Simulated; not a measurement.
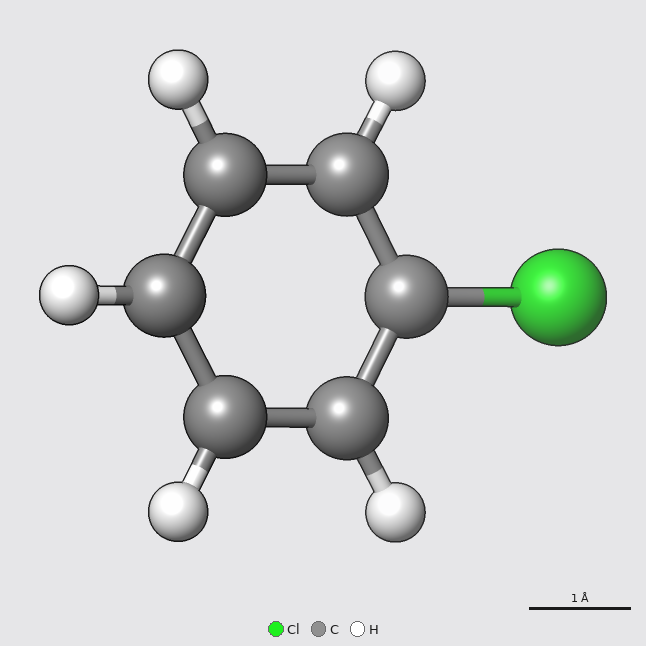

The structure as it stands in the input.

The calculation was set up as follows.

```yaml
crystal:
  periodic: [false, false, false]
  atoms:
    - {symbol: Cl, position_ang: [-0.093118, -3.038056, -0.281492]}
    - {symbol: C, position_ang: [-0.036521, -1.317857, -0.120106]}
    - {symbol: C, position_ang: [-0.871608, -0.692053, 0.791647]}
    - {symbol: C, position_ang: [-0.820912, 0.687772, 0.915384]}
    - {symbol: C, position_ang: [0.053495, 1.431837, 0.137398]}
    - {symbol: C, position_ang: [0.882442, 0.789885, -0.770472]}
    - {symbol: C, position_ang: [0.842751, -0.589271, -0.905177]}
    - {symbol: H, position_ang: [-1.550315, -1.282392, 1.393994]}
    - {symbol: H, position_ang: [-1.472059, 1.181690, 1.627261]}
    - {symbol: H, position_ang: [0.088817, 2.509952, 0.238388]}
    - {symbol: H, position_ang: [1.568627, 1.363985, -1.382253]}
    - {symbol: H, position_ang: [1.485401, -1.100394, -1.610672]}
basis:
  gaussian: {orbitals: "6-31G*"}
magnetization: {spin_polarized: true, initial_magnetization: 0}
hamiltonian: {xc: {name: BLYP}, dispersion: d3bj}
md: {timestep: 2 fs, n_steps: 30, ensemble: nvt_langevin, temperature: 700, initial_velocities: maxwell_boltzmann, friction: 0.01, seed: 543}
```

It was started with:

```sh
dft run in.yaml --threads 2 --pin off --events-out ev --progress --plain --max-ram 22528MiB --backend cpu
```

What the program printed (its end):

```
mean field -18821.69040419 eV, -691.6843645540 hartree, gradient 1.8e-5 eV, S^2 0.000000; 0 other end points of the search recorded, 0 dependent functions left out
the calculation of the forces begins
reference -18821.69071812 eV, -691.6843760907 hartree; 29, 29 occupied and 90, 90 virtual orbitals, 1421 factors
1421 factors; their error is unknown
mean field -18821.69040419 eV, -691.6843645540 hartree, gradient 2.8e-5 eV, S^2 0.000000; 1 other end points of the search recorded, 0 dependent functions left out
the calculation of the forces begins
reference -18821.69071812 eV, -691.6843760907 hartree; 29, 29 occupied and 90, 90 virtual orbitals, 1421 factors
md step    30: t =    60.00 fs  T =   442.0 K  F+E_penalty+E_count = -18822.43712121 eV  E_kin = 0.685564 eV  (36 SCF iters, 5 dispersion substeps)
Total energy: -18822.43743514 eV, -691.7118174350 hartree
Atom 0 at    -0.001463    -3.060344    -0.459734 Å, force     0.040213     0.792455    -0.172726 eV/Å
Atom 1 at    -0.076711    -1.238917    -0.256220 Å, force     2.059174    -1.329660    -1.882002 eV/Å
Atom 2 at    -1.023642    -0.747911     0.550430 Å, force    -0.992897     2.741608     2.654314 eV/Å
Atom 3 at    -0.875303     0.680310     0.960174 Å, force    -1.397541    -1.234890    -1.112840 eV/Å
Atom 4 at    -0.075904     1.525510     0.253425 Å, force     2.375303    -3.023379    -2.559074 eV/Å
Atom 5 at     0.827195     0.936849    -0.752689 Å, force    -0.261421     1.558443     2.241839 eV/Å
Atom 6 at     0.914140    -0.405715    -0.899404 Å, force    -0.330918    -1.992170    -0.915176 eV/Å
Atom 7 at    -1.760508    -1.390365     1.046803 Å, force     0.139174     0.159194    -0.076304 eV/Å
Atom 8 at    -1.530178     1.199589     1.633933 Å, force    -0.721384    -0.440880     0.889185 eV/Å
Atom 9 at     0.191682     2.499314     0.443466 Å, force    -0.234487     2.653591     0.959952 eV/Å
Atom 10 at     1.699476     1.512419    -1.050691 Å, force    -0.147614     0.467326    -0.624999 eV/Å
Atom 11 at     1.694662    -0.780472    -1.596702 Å, force    -0.527601    -0.351639     0.597831 eV/Å
Dipole moment:     0.031748     0.437270     0.098142 e Å
```

The run converged.

Time and hardware: the calculation behind this (12 atoms in its input) took 2.4 min of wall time on 2 threads of AMD EPYC 7R13. The host was shared, and the program was a development build.
